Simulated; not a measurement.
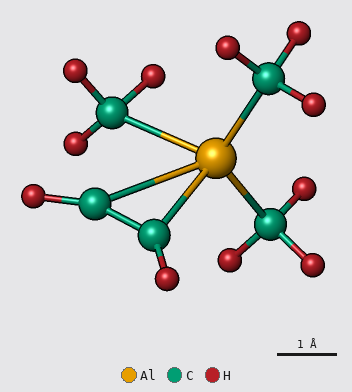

This is the input geometry for a constrained relaxation of C$_{5}$H$_{11}$Al. Style: ball-and-stick. Shown from a free direction.

The reaction that was planned forms Al1–C5, C2–C6 and breaks Al1–C2 (atoms numbered from 1 in input order).

The calculation used RKS PBE0-D4/def2-SVP.

Input
```yaml
crystal:
  periodic: [false, false, false]
  atoms:
    - {symbol: Al, position_ang: [-0.083100, -0.276900, 0.221000]}
    - {symbol: C, position_ang: [0.186800, 1.752600, -0.121100]}
    - {symbol: C, position_ang: [-2.016600, -0.685000, 0.455300]}
    - {symbol: C, position_ang: [1.373800, -0.987700, 1.375100]}
    - {symbol: C, position_ang: [0.413900, -0.750700, -1.770100]}
    - {symbol: C, position_ang: [0.550800, 0.494200, -1.871800]}
    - {symbol: H, position_ang: [-0.536900, 2.370400, -0.652200]}
    - {symbol: H, position_ang: [1.166500, 2.223800, -0.195500]}
    - {symbol: H, position_ang: [-0.093800, 1.834900, 0.952300]}
    - {symbol: H, position_ang: [-2.383400, -0.399100, 1.446400]}
    - {symbol: H, position_ang: [-2.234400, -1.752300, 0.353000]}
    - {symbol: H, position_ang: [-2.652900, -0.171200, -0.271700]}
    - {symbol: H, position_ang: [2.354500, -0.566300, 1.133800]}
    - {symbol: H, position_ang: [1.199000, -0.781800, 2.436100]}
    - {symbol: H, position_ang: [1.479300, -2.073800, 1.295000]}
    - {symbol: H, position_ang: [0.503500, -1.617500, -2.381500]}
    - {symbol: H, position_ang: [0.773000, 1.386100, -2.404300]}
basis:
  gaussian: {orbitals: def2-SVP}
hamiltonian: {xc: pbe0, dispersion: d4}
relax: {f_tol: 0.04, max_steps: 150, escape_saddle: false, constraints: [{distance: [0, 4]}, {distance: [1, 5]}, {distance: [0, 1]}]}
```

Run as
```bash
dft run in.yaml --threads 4 --pin off --events-out ev --progress --plain --max-ram 46080MiB --backend cpu
```

> Where does the constrained relaxation end?

Over 5 geometry steps the energy falls by 2.08 kcal/mol. The largest force component left free by the constraints goes from 0.84 to 0.022 eV/Å. The largest move after the best rigid fit is that of H14, 0.21 Å. Largest moves by element: H 0.21 Å, Al 0.10 Å, C 0.08 Å. Near-neighbour distances that change, for instance: Al1–C6 2.319 → 2.266 Å, Al1–C3 1.990 → 1.966 Å, C6–H17 1.062 → 1.084 Å, C5–H16 1.065 → 1.086 Å. Bond angles that change, for instance: C2–Al1–C3 110.3° → 107.0°, C3–Al1–C5 107.1° → 110.3°, Al1–C5–C6 83.1° → 80.3°. The run took about 60 core-seconds on a shared host.

History of the run:

| step | E − E(0), kcal/mol | largest force component, eV/Å |
| --- | --- | --- |
| 0 | 0.00 | 0.8356 |
| 1 | -1.86 | 0.2490 |
| 2 | -2.01 | 0.0558 |
| 3 | -2.06 | 0.0718 |
| 4 | -2.07 | 0.0402 |
| 5 | -2.08 | 0.0223 |

The structure at the end:

```xyz
17

Al   -0.0714   -0.3468    0.1525
C     0.1691    1.7025   -0.0742
C    -1.9871   -0.6703    0.4505
C     1.3531   -0.9631    1.3585
C     0.4360   -0.7630   -1.8488
C     0.5476    0.4956   -1.8578
H    -0.5725    2.3129   -0.6057
H     1.1645    2.1615   -0.1343
H    -0.1200    1.7252    0.9980
H    -2.3124   -0.2604    1.4230
H    -2.2243   -1.7473    0.4627
H    -2.6146   -0.2061   -0.3281
H     2.3512   -0.6272    1.0320
H     1.1970   -0.5830    2.3836
H     1.3846   -2.0634    1.4275
H     0.5417   -1.6169   -2.5110
H     0.7577    1.4494   -2.3285
```

The end point in the same view:

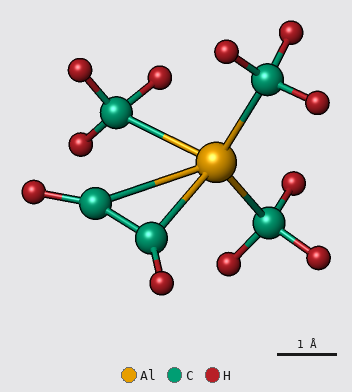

Hardware used: 4 threads of AMD EPYC 7R13. The machine was shared, and the program was a development build.
